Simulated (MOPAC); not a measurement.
## Geometry relaxation, with input and output: GeHClOF

System: GeHClOF, multiplicity 2, SMILES [OH][Ge]([F])[Cl].
Method: PM6-D3H4, unrestricted, dispersion D3H4 (MOPAC 23.2.5).

The atoms were displaced at random from an optimised geometry.

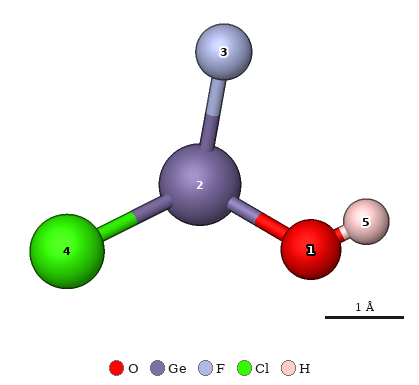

Fig. 1: The structure as given in the input (ball-and-stick view, seen on its broad side; atoms are numbered from 1 in the order of the input). Sticks mark near contacts. Bond lengths as drawn: Cl–Ge 2.19 Å, F–Ge 1.91 Å, Ge–O 1.83 Å and H–O 0.80 Å.

### Key numbers

```json
{"quantity": "outcome", "value": "converged"}
{"quantity": "heat of formation", "value": "−138.72 kcal/mol"}
{"quantity": "basis functions", "value": "22"}
{"quantity": "largest force", "value": "0.002 eV/Å"}
{"quantity": "⟨S²⟩", "value": "0.758"}
{"quantity": "dipole moment", "value": "2.42 D"}
{"quantity": "hardware", "value": "1 thread of Intel Xeon @ 2.50GHz (Skylake/Cascade Lake), 64 GiB of memory available, shared host"}
{"quantity": "peak memory", "value": "0.071 GiB"}
```

### Remarks

MOPAC's energies along a path are heats of formation.

### Input (job.mop)
```
pm6-d3h4 uhf precise bfgs cycles=300 gnorm=0.1 aux(precision=6) threads=1
ClFGeHO
[OH][Ge]([F])[Cl]
O      0.193269 1     1.235104 1    -0.100713 1
Ge    -0.453572 1    -0.351947 1     0.531593 1
F      1.231906 1    -1.251964 1     0.562868 1
Cl    -1.526687 1    -1.163508 1    -1.192804 1
H      0.851949 1     1.549039 1     0.218834 1
```

Launched with:
```bash
mopac job.mop
```

### What the program printed
```
MOPAC v23.2.5
PM6-D3H4 CALCULATION RESULTS

 *  PM6-D3H4   - CORRECT DISPERSION AND HYDROGEN BOND TERMS USING THE D3H4 METHOD
 *  UHF        - UNRESTRICTED HARTREE-FOCK CALCULATION
 *  PRECISE    - TIGHTER CRITERIA TO BE USED
 *  BFGS       - USE THE BFGS GEOMETRY OPTIMIZER
 *  THREADS=1  - MULTI-THREADING NOT USED
 *  CYCLES=    - DO A MAXIMUM OF 300 STEPS
 *  GNORM      - EXIT WHEN GRADIENT NORM DROPS BELOW 0.100
 *  AUX        - OUTPUT AUXILIARY INFORMATION
pm6-d3h4 uhf precise bfgs cycles=300 gnorm=0.1 aux(precision=6) threads=1
 ClFGeHO
 [OH][Ge]([F])[Cl]
   ATOM   CHEMICAL          X               Y               Z
  NUMBER   SYMBOL      (ANGSTROMS)     (ANGSTROMS)     (ANGSTROMS)

     1       O          0.19326900  *   1.23510400  *  -0.10071300  *
     2      Ge         -0.45357200  *  -0.35194700  *   0.53159300  *
     3       F          1.23190600  *  -1.25196400  *   0.56286800  *
     4      Cl         -1.52668700  *  -1.16350800  *  -1.19280400  *
     5       H          0.85194900  *   1.54903900  *   0.21883400  *

          CARTESIAN COORDINATES

    NO.       ATOM           X           Y           Z

     1         O          0.1933      1.2351     -0.1007
     2        Ge         -0.4536     -0.3519      0.5316
     3         F          1.2319     -1.2520      0.5629
     4        Cl         -1.5267     -1.1635     -1.1928
     5         H          0.8519      1.5490      0.2188

           Empirical Formula: H O Ge F Cl  =     5 atoms

      MOLECULAR POINT GROUP   :   C1

          UHF CALCULATION, NO. OF ALPHA ELECTRONS =   13
                           NO. OF BETA  ELECTRONS =   12

          Geometry optimization using BFGS
 CYCLE:     1 TIME:   0.008 TIME LEFT:  2.00D  GRAD.:    52.675 HEAT: -135.8446
 CYCLE:     2 TIME:   0.000 TIME LEFT:  2.00D  GRAD.:    29.550 HEAT: -137.0475
 CYCLE:     3 TIME:   0.008 TIME LEFT:  2.00D  GRAD.:    26.119 HEAT: -137.5311
 CYCLE:     4 TIME:   0.000 TIME LEFT:  2.00D  GRAD.:    13.208 HEAT: -138.1808
 CYCLE:     5 TIME:   0.008 TIME LEFT:  2.00D  GRAD.:     6.742 HEAT: -138.5157
 CYCLE:     6 TIME:   0.008 TIME LEFT:  2.00D  GRAD.:     3.378 HEAT: -138.6116
 CYCLE:     7 TIME:   0.000 TIME LEFT:  2.00D  GRAD.:     2.645 HEAT: -138.6415
 CYCLE:     8 TIME:   0.008 TIME LEFT:  2.00D  GRAD.:     4.585 HEAT: -138.6986
 CYCLE:     9 TIME:   0.008 TIME LEFT:  2.00D  GRAD.:     1.458 HEAT: -138.7148
 CYCLE:    10 TIME:   0.000 TIME LEFT:  2.00D  GRAD.:     0.324 HEAT: -138.7168
 CYCLE:    11 TIME:   0.008 TIME LEFT:  2.00D  GRAD.:     0.617 HEAT: -138.7174
 CYCLE:    12 TIME:   0.008 TIME LEFT:  2.00D  GRAD.:     0.317 HEAT: -138.7178
 CYCLE:    13 TIME:   0.000 TIME LEFT:  2.00D  GRAD.:     0.247 HEAT: -138.7179
 CYCLE:    14 TIME:   0.008 TIME LEFT:  2.00D  GRAD.:     0.331 HEAT: -138.7181
 CYCLE:    15 TIME:   0.008 TIME LEFT:  2.00D  GRAD.:     0.213 HEAT: -138.7184
 TEST ON GRADIENT SATISFIED
PETERS TEST SATISFIED

 -------------------------------------------------------------------------------
 pm6-d3h4 uhf precise bfgs cycles=300 gnorm=0.1 aux(precision=6) threads=1
 ClFGeHO
 [OH][Ge]([F])[Cl]

     PETERS TEST WAS SATISFIED IN BFGS OPTIMIZATION
     SCF FIELD WAS ACHIEVED

                              PM6-D3H4 CALCULATION

          FINAL HEAT OF FORMATION =       -138.71846 KCAL/MOL =    -580.39804 KJ/MOL

          COSMO AREA              =        110.29 SQUARE ANGSTROMS
          COSMO VOLUME            =         97.58 CUBIC ANGSTROMS

          GRADIENT NORM           =          0.05132          =       0.02295 PER ATOM
          IONIZATION POTENTIAL    =          8.957193 EV
          ALPHA SOMO LUMO (EV)    =         -8.957 -0.409
          BETA  SOMO LUMO (EV)    =        -11.585 -2.596
          NO. OF ALPHA ELECTRONS  =         13
          NO. OF BETA  ELECTRONS  =         12
          MOLECULAR WEIGHT        =        144.0487         POINT GROUP:  C1

          MOLECULAR DIMENSIONS (Angstroms)

            Atom       Atom       Distance
            H     5   Cl     4     4.06654
            F     3    O     1     2.51315
           Ge     2   Cl     4     0.78830

          SCF CALCULATIONS        =         27

          WALL-CLOCK TIME         =      0.102 SECONDS
          COMPUTATION TIME        =      0.097 SECONDS

   ATOM   CHEMICAL          X               Y               Z
  NUMBER   SYMBOL      (ANGSTROMS)     (ANGSTROMS)     (ANGSTROMS)

     1       O          0.14476554  *   1.19404567  *   0.08048621  *
     2      Ge         -0.35789329  *  -0.41281714  *   0.41949317  *
     3       F          1.10554328  *  -1.28132580  *   0.67206046  *
     4      Cl         -1.51440824  *  -1.28554810  *  -1.13123955  *
     5       H          0.91821170  *   1.68807282  *   0.20169470  *

                             CARTESIAN COORDINATES

   1    O        0.144765545     1.194045671     0.080486208
   2   Ge       -0.357893292    -0.412817141     0.419493174
   3    F        1.105543276    -1.281325804     0.672060457
   4   Cl       -1.514408239    -1.285548099    -1.131239548
   5    H        0.918211703     1.688072822     0.201694697

           Empirical Formula: H O Ge F Cl  =     5 atoms

      MOLECULAR POINT GROUP   :   C1

          ALPHA EIGENVALUES
 -38.76442 -29.48491 -27.28510 -20.57453 -16.83920 -15.32333 -14.94689 -14.15365
 -13.54829 -13.14975 -11.86303 -11.77473  -8.95719  -0.40860   0.63250   0.80360
   5.34872  89.80827  90.00310  90.06482  90.91010  90.91095

           BETA EIGENVALUES
 -38.56314 -28.96034 -26.13510 -20.12487 -16.52785 -15.27241 -15.03288 -13.67711
 -13.07800 -12.88202 -11.63571 -11.58540  -2.59557  -0.06764   1.04170   1.19163
   5.51275  90.19639  90.29938  90.34061  90.97229  90.97289

              NET ATOMIC CHARGES AND DIPOLE CONTRIBUTIONS

  ATOM NO.   TYPE          CHARGE      No. of ELECS.   s-Pop       p-Pop       d-Pop
    1          O          -0.724876        6.7249     1.67881     5.04607
    2         Ge           1.187324        2.8127     1.38577     1.42691
    3          F          -0.497022        7.4970     1.96167     5.53535
    4         Cl          -0.314810        7.3148     1.99699     5.31466     0.00316
    5          H           0.349385        0.6506     0.65062
 DIPOLE           X         Y         Z       TOTAL
 POINT-CHG.    -1.354     1.324     2.557     3.181
 HYBRID         1.073     0.224    -0.717     1.310
 SUM           -0.280     1.548     1.839     2.420

          ATOMIC ORBITAL ELECTRON POPULATIONS

     Atom    s        px        py        pz      x^2-y^2     xz        z^2       yz        xy
    1  O   1.67881   1.60377   1.59108   1.85121
    2 Ge   1.38577   0.50958   0.44803   0.46930
    3  F   1.96167   1.70424   1.87900   1.95211
    4 Cl   1.99699   1.80237   1.86918   1.64311   0.00019   0.00124   0.00046   0.00078   0.00048
    5  H   0.65062

                    (SZ)    =    0.500000
                    (S**2)  =    0.757785

          ATOMIC ORBITAL SPIN POPULATIONS

    Atom   Total    s     px     py     pz   x^2-y^2  xz     z^2    yz     xy
         Atomic
    1  O  0.1356  0.013  0.004  0.039  0.081
    2 Ge  0.5280  0.374  0.060 -0.028  0.122
    3  F  0.0805 -0.000  0.069  0.010  0.001
    4 Cl  0.2451  0.000  0.013  0.031  0.201  0.000  0.000  0.000  0.000  0.000
    5  H  0.0108  0.011

 *                    *
 * JOB ENDED NORMALLY *
 *                    *

 TOTAL JOB TIME:             0.10 SECONDS

 == MOPAC DONE ==
```

### Trajectory as extended XYZ (Å, eV, eV/Å), 15 frames, from step=0 to step=14
```
5
Properties=species:S:1:pos:R:3:forces:R:3 step=0 energy=-5.89078
O     0.1407    1.1673   -0.0758    0.1809   0.1683   0.4114
Ge   -0.3436   -0.3903    0.4777   -1.5339   0.2372  -0.5196
F     1.1257   -1.1655    0.5981    1.2002  -0.7380   0.1974
Cl   -1.4956   -1.1374   -1.1515    0.0218  -0.0773   0.1661
H     0.9025    1.6102    0.2563    0.1310   0.4098  -0.2552
5
Properties=species:S:1:pos:R:3:forces:R:3 step=1 energy=-5.94294
O     0.1397    1.1657   -0.0550    0.2935   0.4914   0.2726
Ge   -0.3810   -0.3765    0.4631    0.4288  -0.7115   0.0875
F     1.1540   -1.1962    0.6346   -0.5450   0.1955   0.0266
Cl   -1.4924   -1.1421   -1.1428   -0.1908  -0.2020  -0.1555
H     0.9076    1.6246    0.2492    0.0134   0.2266  -0.2313
5
Properties=species:S:1:pos:R:3:forces:R:3 step=2 energy=-5.96392
O     0.1440    1.1746   -0.0351   -0.2113  -0.4839   0.3982
Ge   -0.3838   -0.4185    0.4607    0.5716   0.5315  -0.1499
F     1.1499   -1.1990    0.6518   -0.2575   0.0033   0.0352
Cl   -1.5057   -1.1592   -1.1461   -0.1841  -0.2004  -0.1805
H     0.9088    1.6344    0.2380    0.0813   0.1495  -0.1031
5
Properties=species:S:1:pos:R:3:forces:R:3 step=3 energy=-5.99209
O     0.1443    1.1727    0.0015   -0.0831  -0.1509   0.2227
Ge   -0.3689   -0.4144    0.4547   -0.1363   0.1704  -0.3409
F     1.1388   -1.2016    0.6731    0.0812  -0.1401   0.0579
Cl   -1.5306   -1.1891   -1.1555    0.0618  -0.0196   0.1393
H     0.9112    1.6469    0.2250    0.0765   0.1401  -0.0790
5
Properties=species:S:1:pos:R:3:forces:R:3 step=4 energy=-6.00661
O     0.1434    1.1706    0.0432    0.0799   0.1444   0.0832
Ge   -0.3668   -0.4179    0.4382   -0.1060  -0.0220  -0.1216
F     1.1324   -1.2120    0.7068    0.0361  -0.0991   0.0190
Cl   -1.5391   -1.2114   -1.1515    0.0446  -0.0219   0.0718
H     0.9159    1.6641    0.2106   -0.0545  -0.0014  -0.0522
5
Properties=species:S:1:pos:R:3:forces:R:3 step=5 energy=-6.01077
O     0.1451    1.1741    0.0735    0.0347   0.0963   0.0127
Ge   -0.3663   -0.4229    0.4272    0.0244  -0.0011  -0.0158
F     1.1280   -1.2236    0.7289   -0.0473  -0.0436  -0.0192
Cl   -1.5440   -1.2305   -1.1487    0.0330  -0.0222   0.0304
H     0.9168    1.6732    0.1992   -0.0449  -0.0295  -0.0080
5
Properties=species:S:1:pos:R:3:forces:R:3 step=6 energy=-6.01206
O     0.1469    1.1798    0.0916   -0.0485   0.0137  -0.0315
Ge   -0.3633   -0.4228    0.4204    0.0194   0.0235   0.0459
F     1.1216   -1.2359    0.7303   -0.0244  -0.0395  -0.0261
Cl   -1.5399   -1.2458   -1.1443    0.0131  -0.0264  -0.0077
H     0.9157    1.6762    0.1924    0.0404   0.0286   0.0194
5
Properties=species:S:1:pos:R:3:forces:R:3 step=7 energy=-6.01454
O     0.1448    1.1923    0.0873   -0.0682  -0.0105  -0.0244
Ge   -0.3583   -0.4114    0.4233   -0.0809  -0.0667  -0.0166
F     1.1093   -1.2682    0.6797    0.0291  -0.0264   0.0041
Cl   -1.5150   -1.2724   -1.1373    0.0154   0.0069   0.0240
H     0.9166    1.6789    0.1944    0.1047   0.0967   0.0130
5
Properties=species:S:1:pos:R:3:forces:R:3 step=8 energy=-6.01524
O     0.1431    1.1937    0.0865   -0.0209  -0.0048  -0.0099
Ge   -0.3589   -0.4128    0.4233   -0.0271  -0.0109  -0.0119
F     1.1074   -1.2754    0.6720    0.0169  -0.0150   0.0048
Cl   -1.5107   -1.2780   -1.1357    0.0014   0.0009   0.0088
H     0.9189    1.6830    0.1951    0.0296   0.0298   0.0082
5
Properties=species:S:1:pos:R:3:forces:R:3 step=9 energy=-6.01533
O     0.1424    1.1944    0.0861    0.0018   0.0022  -0.0049
Ge   -0.3591   -0.4131    0.4229    0.0060  -0.0019  -0.0069
F     1.1068   -1.2790    0.6700   -0.0021  -0.0012   0.0022
Cl   -1.5094   -1.2807   -1.1350   -0.0031  -0.0007   0.0035
H     0.9199    1.6849    0.1956   -0.0025   0.0016   0.0060
5
Properties=species:S:1:pos:R:3:forces:R:3 step=10 energy=-6.01535
O     0.1423    1.1945    0.0847    0.0120   0.0002  -0.0014
Ge   -0.3583   -0.4138    0.4217    0.0085   0.0124   0.0005
F     1.1066   -1.2802    0.6731   -0.0014  -0.0005  -0.0005
Cl   -1.5110   -1.2815   -1.1339   -0.0041  -0.0036  -0.0021
H     0.9199    1.6859    0.1972   -0.0149  -0.0084   0.0035
5
Properties=species:S:1:pos:R:3:forces:R:3 step=11 energy=-6.01537
O     0.1425    1.1949    0.0832    0.0096  -0.0026  -0.0004
Ge   -0.3576   -0.4133    0.4212    0.0019   0.0027  -0.0003
F     1.1064   -1.2812    0.6736   -0.0027   0.0022  -0.0014
Cl   -1.5117   -1.2823   -1.1332   -0.0015  -0.0019   0.0002
H     0.9196    1.6859    0.1984   -0.0073  -0.0003   0.0020
5
Properties=species:S:1:pos:R:3:forces:R:3 step=12 energy=-6.01538
O     0.1428    1.1949    0.0823    0.0069  -0.0040  -0.0001
Ge   -0.3573   -0.4131    0.4208   -0.0042  -0.0004  -0.0009
F     1.1063   -1.2813    0.6739   -0.0004   0.0013  -0.0013
Cl   -1.5123   -1.2826   -1.1328   -0.0001  -0.0012   0.0011
H     0.9193    1.6860    0.1992   -0.0022   0.0044   0.0012
5
Properties=species:S:1:pos:R:3:forces:R:3 step=13 energy=-6.01539
O     0.1436    1.1947    0.0810    0.0029  -0.0044   0.0003
Ge   -0.3572   -0.4128    0.4202   -0.0088  -0.0039  -0.0013
F     1.1060   -1.2815    0.6736    0.0017   0.0003  -0.0009
Cl   -1.5133   -1.2837   -1.1320    0.0013   0.0000   0.0018
H     0.9188    1.6865    0.2005    0.0030   0.0081   0.0001
5
Properties=species:S:1:pos:R:3:forces:R:3 step=14 energy=-6.01540
O     0.1447    1.1942    0.0801   -0.0007  -0.0020   0.0003
Ge   -0.3576   -0.4127    0.4195   -0.0054  -0.0030  -0.0004
F     1.1056   -1.2814    0.6725    0.0016  -0.0007  -0.0001
Cl   -1.5145   -1.2854   -1.1312    0.0012   0.0008   0.0009
H     0.9182    1.6878    0.2019    0.0033   0.0050  -0.0007
```
